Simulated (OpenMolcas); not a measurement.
Molecular dynamics, with input and output: O₃ (part 1 of 4)

System: O₃, SMILES O=[O+][O-].
Method: CASSCF/ANO-R1, sfX2C (OpenMolcas 26.06).

The geometry comes from this level: PBE0-D4/def2-TZVP.

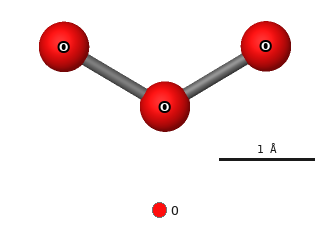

**Figure 1.** The starting structure (ball-and-stick view, seen on its broad side).

## Input
```
* O3 CASSCF

&gateway
 coord
 3
 angstrom
 O        0.848700      -0.535900       0.409500
 O       -0.228900      -0.317600      -0.159400
 O       -0.619800       0.853500      -0.250100
 basis = ANO-R1
 group = NoSym
>>> COPY $CurrDir/step2.RasOrb $Project.RasOrb
>>> EXPORT MOLCAS_MAXITER=10
>>> Do While

&seward

&rasscf
 fileorb = $Project.RasOrb
 spin = 1
 nactel = 4 0 0
 inactive = 10
 ras2 = 4
 orblisting = Nothing
 orbappear = Compact

&alaska

&dynamix
 velver
 dt = 20
 velo = 3
 ther = 0
 temp = 300
>>> EndDo
```

Run on 1 thread of Intel Xeon @ 2.50GHz (Skylake/Cascade Lake), 160 GiB of memory available, shared host.

Run as:
```bash
export MOLCAS_MEM=1860
pymolcas step9.input > step9.log
```

## What the program printed
```
--- Start Module: gateway ---

                                              &GATEWAY

                       available to each process: 1.9 GB of memory, 1 thread

++    Symmetry information:
      ---------------------

                    Character Table for C1

                             E
                    a        1  x, y, xy, Rz, z, xz, Ry, yz, Rx, I
--

++    Basis set information:
      ----------------------

      Basis set label: O.ANO-R...3S2P1D.

      Electronic valence basis set:
      ------------------
      Associated Effective Charge   8.000000 au
      Associated Actual Charge      8.000000 au
      Nuclear Model: Finite nucleus - Gaussian distribution
        Gaussian exponent, Xi/bohr**(-2):  5.86314E+08

      Shell  nPrim  nBasis  Cartesian Spherical Contaminant
         s      13       3        X
         p       8       2        X
         d       4       1                 X
--

++    Molecular structure info:
      -------------------------

                    ************************************************
                    **** Cartesian Coordinates / bohr, angstrom ****
                    ************************************************

     Center  Label                x              y              z                     x              y              z
        1      O1               1.603811      -1.012704       0.773843              0.848700      -0.535900       0.409500
        2      O2              -0.432558      -0.600177      -0.301222             -0.228900      -0.317600      -0.159400
        3      O3              -1.171252       1.612881      -0.472621             -0.619800       0.853500      -0.250100

                    ***************************************
                    *    InterNuclear Distances / bohr    *
                    ***************************************

               1 O1            2 O2            3 O3
    1 O1       0.000000
    2 O2       2.339389        0.000000
    3 O3       4.018500        2.339374        0.000000

                    *******************************************
                    *    InterNuclear Distances / angstrom    *
                    *******************************************

               1 O1            2 O2            3 O3
    1 O1       0.000000
    2 O2       1.237951        0.000000
    3 O3       2.126499        1.237944        0.000000

                    **************************************
                    *    Valence Bond Angles / degree    *
                    **************************************
                          Atom centers                 Phi
                      1 O1       2 O2       3 O3       118.38
--

            Nuclear Potential Energy             70.64164831 au

--- Stop Module: gateway /rc=_RC_ALL_IS_WELL_ ---

>>> COPY step2.RasOrb step9.RasOrb

>>> EXPORT MOLCAS_MAXITER = 10

--- Start Module: seward ---

                                              &SEWARD

                       available to each process: 1.9 GB of memory, 1 thread

               SEWARD will generate:
                  Multipole Moment integrals up to order  2
                  Kinetic Energy integrals
                  Nuclear Attraction integrals (finite nuclei - Gaussian type)
                  One-Electron Hamiltonian integrals
                  Velocity integrals
                  Relativistic X2C integrals
                  Orbital angular momentum around ( -0.0000  -0.0000   0.0000 )
                  Velocity quadrupole around ( -0.0000  -0.0000   0.0000 )
                  Atomic mean-field integrals
                  Two-Electron Repulsion integrals

                   Integrals are discarded if absolute value <: 1.00E-14
                   Integral cutoff threshold is set to       <: 1.00E-16

            Nuclear Potential Energy             70.64164831 au

      Basis set specifications :
      Symmetry species         a
      Basis functions           42

--- Stop Module: seward /rc=_RC_ALL_IS_WELL_ ---
--- Module seward spent 2 seconds ---

--- Start Module: rasscf ---

                                              &RASSCF

                       available to each process: 1.9 GB of memory, 1 thread

      Header of the ONEINT file:
      --------------------------

      OrdInt status: non-squared

      Cartesian coordinates in angstrom:
      -----------------------------------------------------
      No.  Label        X            Y            Z
      -----------------------------------------------------
       1   O1         0.84870000  -0.53590000   0.40950000
       2   O2        -0.22890000  -0.31760000  -0.15940000
       3   O3        -0.61980000   0.85350000  -0.25010000
      -----------------------------------------------------
      Nuclear repulsion energy =   70.64164831

++    Wave function specifications:
      -----------------------------

      Number of closed shell electrons          20
      Number of electrons in active shells       4
      Max number of holes in RAS1 space          0
      Max nr of electrons in RAS3 space          0
      Number of inactive orbitals               10
      Number of active orbitals                  4
      Number of secondary orbitals              28
      Spin quantum number                      0.0
      State symmetry                             1
--

++    Orbital specifications:
      -----------------------

      Symmetry species                           1
                                                 a
      Frozen orbitals                            0
      Inactive orbitals                         10
      Active orbitals                            4
      RAS1 orbitals                              0
      RAS2 orbitals                              4
      RAS3 orbitals                              0
      Secondary orbitals                        28
      Deleted orbitals                           0
      Number of basis functions                 42
--

++    CI expansion specifications:
      ----------------------------

      Number of CSFs                            20
      Number of spin combinations               21
      Number of determinants                    36
      Number of root(s) required                 1
      Root chosen for geometry opt.              1
      CI root used                               1

      highest root included in the CI            1
      max. size of the explicit Hamiltonian     20
--

++    Optimization specifications:
      ----------------------------

      RASSCF algorithm: Conventional
      Maximum number of macro iterations       200
      Maximum number of SX iterations          100
      Threshold for RASSCF energy            1.000E-08
      Threshold for max MO rotation          1.000E-01
      Threshold for max BLB element          1.000E-04
      Level shift parameter                  5.000E-01
      Make Quasi-Newton update
--

      The MO-coefficients are taken from the file:
      step9.RasOrb
      Title: RASSCF average (pseudo-natural) orbitals

      Total molecular charge    0.00

      ************************************************************************************************************************
      *                                            Wave function control section                                             *
      ************************************************************************************************************************

                                         RASSCF iterations: Energy and convergence statistics
                                         ----------------------------------------------------

          iter iter root      energy       change     param      element    value   shift minimum  type update hh:mm:ss
 Nr of preliminary CI iterations:   1
        1   1  101    1  -222.35336690    0.00E+00   2.15E-01*   8  12 1  5.61E-01*  0.38   0.00    SX    NO    0:00:00
        2   1  101    1  -223.41829244   -1.06E+00* -1.57E-01*   8  12 1  3.47E-01*  0.07   0.00    SX    NO    0:00:00
        3   1  101    1  -223.95936626   -5.41E-01* -1.55E-01*   8  12 1  2.48E-01*  0.06   0.00    SX    NO    0:00:00
        4   1  101    1  -224.19433808   -2.35E-01* -1.16E-01*   9  18 1  1.54E-01*  0.08   0.00    SX    NO    0:00:00
        5   1  101    1  -224.29654661   -1.02E-01* -1.29E-01*   8  12 1  8.80E-02*  0.10   1.67    QN   YES    0:00:00
        6   1  101    1  -224.35734207   -6.08E-02* -1.05E-01*   8  11 1  4.07E-02*  0.12   1.47    QN   YES    0:00:00
        7   1   49    1  -224.38709146   -2.97E-02* -1.01E-01*   8  11 1  4.16E-02*  0.13   1.57    QN   YES    0:00:00
        8   1  101    1  -224.40894345   -2.19E-02* -1.49E-01*   7  18 1 -6.06E-02*  0.15   2.11    QN   YES    0:00:00
        9   1   72    1  -224.43512778   -2.62E-02* -1.71E-01*   9  18 1 -8.02E-02*  0.16   1.83    QN   YES    0:00:00
       10   1  101    1  -224.46064109   -2.55E-02* -1.41E-01*   9  18 1 -9.16E-02*  0.14   1.52    QN   YES    0:00:00
       11   1  101    1  -224.48463680   -2.40E-02*  1.04E-01*   9  18 1 -7.92E-02*  0.11   1.68    QN   YES    0:00:00
       12   1   79    1  -224.50873895   -2.41E-02*  9.78E-02    9  18 1 -4.53E-02*  0.11   1.74    QN   YES    0:00:00
       13   1   81    1  -224.52162439   -1.29E-02* -1.03E-01*  13  18 1  2.14E-02*  0.10   1.70    QN   YES    0:00:00
       14   1   40    1  -224.52859728   -6.97E-03*  1.10E-01*   7  18 1  1.95E-02*  0.11   1.83    QN   YES    0:00:00
       15   1   23    1  -224.53431112   -5.71E-03*  1.35E-01*   7  18 1  2.34E-02*  0.11   2.02    QN   YES    0:00:00
       16   1   51    1  -224.54074600   -6.43E-03*  1.27E-01*   9  18 1  2.79E-02*  0.10   1.62    QN   YES    0:00:00
       17   1  101    1  -224.54769702   -6.95E-03* -9.77E-02    9  18 1  3.02E-02*  0.07   1.39    QN   YES    0:00:00
       18   1  101    1  -224.55643646   -8.74E-03* -1.34E-01*  10  11 1  3.46E-02*  0.06   1.60    QN   YES    0:00:00
       19   1  101    1  -224.56969862   -1.33E-02*  1.48E-01*  10  11 1  3.82E-02*  0.04   1.60    QN   YES    0:00:00
       20   1  101    1  -224.58382049   -1.41E-02*  1.32E-01*  13  18 1 -3.16E-02*  0.03   1.67    QN   YES    0:00:00
       21   1   27    1  -224.59484620   -1.10E-02*  8.59E-02   13  18 1 -2.07E-02*  0.01   1.63    QN   YES    0:00:00
       22   1   57    1  -224.60163696   -6.79E-03* -5.87E-02    9  18 1 -1.61E-02*  0.00   1.73    QN   YES    0:00:00
       23   1   38    1  -224.60552434   -3.89E-03*  8.51E-02    9  18 1 -1.11E-02*  0.00   1.80    QN   YES    0:00:00
       24   1   34    1  -224.60807577   -2.55E-03*  7.55E-02   13  18 1  9.48E-03*  0.00   1.48    QN   YES    0:00:00
       25   1   34    1  -224.60957302   -1.50E-03*  5.90E-02   13  18 1  1.15E-02*  0.00   1.10    QN   YES    0:00:00
       26   1   31    1  -224.61038208   -8.09E-04*  2.20E-02   13  18 1  6.48E-03*  0.00   1.40    QN   YES    0:00:00
       27   1   29    1  -224.61064449   -2.62E-04* -5.99E-03    9  18 1  1.88E-03*  0.00   1.31    QN   YES    0:00:00
       28   1   27    1  -224.61068448   -4.00E-05* -3.52E-03    8  18 1  7.90E-04*  0.00   1.29    QN   YES    0:00:00
       29   1   24    1  -224.61069277   -8.29E-06* -2.75E-03    5  12 1  3.22E-04*  0.00   1.48    QN   YES    0:00:00
       30   1   21    1  -224.61069587   -3.10E-06* -1.16E-03    9  18 1 -3.68E-04*  0.00   1.27    QN   YES    0:00:00
       31   1   19    1  -224.61069690   -1.03E-06* -9.35E-04    9  18 1 -1.14E-04*  0.00   1.21    QN   YES    0:00:00
       32   1   18    1  -224.61069734   -4.35E-07* -5.66E-04    8  18 1  7.89E-05   0.00   1.21    QN   YES    0:00:00
       33   1   17    1  -224.61069752   -1.83E-07* -2.14E-04    7  11 1  3.84E-05   0.00   1.09    QN   YES    0:00:00
       34   1   16    1  -224.61069757   -4.23E-08* -3.09E-04    8  18 1  7.09E-05   0.00   1.33    QN   YES    0:00:00
       35   1   16    1  -224.61069758   -1.10E-08* -1.80E-04    9  19 1  6.75E-05   0.00   0.63    QN   YES    0:00:00
       36   1   14    1  -224.61069759   -1.32E-08* -4.08E-05   10  18 1 -5.58E-05   0.00   0.69    QN   YES    0:00:00
       37   1   13    1  -224.61069759   -3.82E-09  -4.66E-05    8  18 1  1.01E-05   0.00   2.50    QN   YES    0:00:00
      Convergence after 37 iterations
       38   1   13    1  -224.61069759   -1.25E-09  -4.66E-05   10  18 1 -7.13E-06   0.00   2.50    QN   YES    0:00:00

      ************************************************************************************************************************
                                                      Wave function printout:
                       occupation of active orbitals, and spin coupling of open shells (u,d: Spin up or down)
      ************************************************************************************************************************

      Note: transformation to natural orbitals
      has been made, which may change the order of the CSFs.

      printout of CI-coefficients larger than  0.05 for root  1
      energy=    -224.610698
      conf/sym  1111     Coeff  Weight
             1  2200  -0.05152 0.00265
             6  2020   0.38680 0.14962
            10  udud  -0.06307 0.00398
            14  0202   0.10057 0.01011
            20  0022  -0.91194 0.83163

      Natural orbitals and occupation numbers for root  1
      sym 1:   0.310804   0.031548   1.968468   1.689180

      ************************************************************************************************************************
      *                                                    Final results                                                     *
      ************************************************************************************************************************

++    Final optimization conditions:
      ------------------------------

      Average CI energy                            -224.61069759
      RASSCF energy for state  1                   -224.61069759
      Super-CI energy                                -0.00000000
      RASSCF energy change                           -0.00000000
      Max change in MO coefficients               3.387E-05
      Max non-diagonal density matrix element    -4.657E-05
      Maximum BLB matrix element                 -7.135E-06
      (orbital pair  10,  18 in symmetry   1)
      Norm of electronic gradient            2.118E-05
--

      Final state energy(ies):
      ------------------------

::    RASSCF root number  1 Total energy:   -224.61069759
      Von Neumann Entropy (Root   1) =  0.74020

      Mulliken population analysis for root number:  1
      -----------------------------------------------

++    Molecular charges:
      ------------------

      Mulliken charges per centre
      ---------------------------

                O1      O2      O3
      Total    8.0815  7.8726  8.0459

      N-E     -0.0815  0.1274 -0.0459

      Total electronic charge=   24.000000

      Total            charge=   -0.000000
--

      Expectation values of various properties for root number:  1
      -----------------------------------------------------------

++    Molecular properties:
      ---------------------

      Charge (e):
                      =   -0.0000
      Dipole Moment (debye):
      Origin of the operator (angstrom)=   -0.0000   -0.0000    0.0000
                   X= -3.3562E-01               Y= -1.6029E-01               Z= -2.0136E-01           Total=  4.2294E-01
      Quadrupole Moment (debye*angstrom):
      Origin of the operator (angstrom)=   -0.0000   -0.0000    0.0000
                  XX= -1.5855E+01              XY=  3.1707E-01              XZ= -8.2132E-01              YY= -1.6074E+01
                  YZ= -1.3852E-02              ZZ= -1.4751E+01
      In traceless form (debye*angstrom)
                  XX= -4.4217E-01              XY=  4.7561E-01              XZ= -1.2320E+00              YY= -7.7083E-01
                  YZ= -2.0778E-02              ZZ=  1.2130E+00
--

      LoProp population analysis for root number:  1
      -----------------------------------------------

++    LoProp analysis:
      ----------------

++    Static properties:
      ------------------

      LoProp Charges per center

                   O1       O2       O3
      Nuclear      8.0000   8.0000   8.0000
      Electronic  -8.1240  -7.7904  -8.0856

      Total       -0.1240   0.2096  -0.0856
--

      Natural Bond Order analysis for root number:  1

++    Natural Bond Order analysis
      ---------------------------
      Based on LoProp computed density
      -------------------------------------------------------------------------------------
      Atom A       Atom B       Bond Order
      -------------------------------------------------------------------------------------
      NBO located      0.999 non-bonded electrons on atom O1
      NBO located      0.999 non-bonded electrons on atom O2
      NBO located      0.947 non-bonded electrons on atom O2
      NBO located      0.999 non-bonded electrons on atom O3
      The remaining    8.654 electrons are to be considered as diffuse
--

--

      Average orbitals are written to the RASORB file
      Natural orbitals for root   1 are written to the RASORB.1 file
      Spin density orbitals for root   1 are written to the SPDORB.1 file

--- Stop Module: rasscf /rc=_RC_ALL_IS_WELL_ ---
--- Module rasscf spent 6 seconds ---

--- Start Module: alaska ---

                                              &ALASKA

                       available to each process: 1.9 GB of memory, 1 thread

                     Threshold for contributions to the gradient: 1.000E-07
```

Run time: the OpenMolcas run behind this (3 atoms in its input) took 98 s of wall time on one thread of Intel Xeon Platinum 8259CL (Skylake/Cascade Lake). The machine was shared with other jobs.
